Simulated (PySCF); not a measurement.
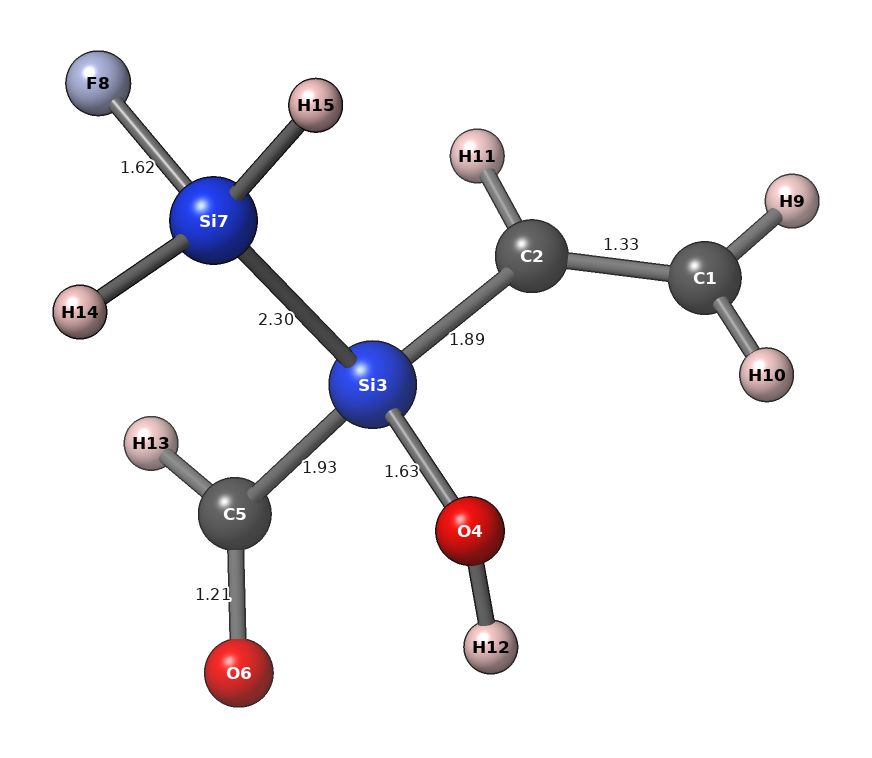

Bond lengths are marked in Å; every bond is drawn as one stick. The geometry was computed by an optimisation with GFN2-xTB. No frequency run is at hand to confirm it as a minimum.

Which of the marked bonds are single, double, triple or aromatic?

C1–C2 double; C2–Si3 single; Si3–O4 single; Si3–C5 single; Si3–Si7 single; C5–O6 double; Si7–F8 single.

Give the structure as SMILES.

C=C[Si@](O)(C=O)[SiH2]F

Time and hardware: the TDDFT B3LYP/def2-SVPD run behind this (15 atoms in its input) needed 92 s (wall time) on one thread of Arm Neoverse N1, with a peak memory of 1 GiB. The host was shared with other jobs, which can slow a run.
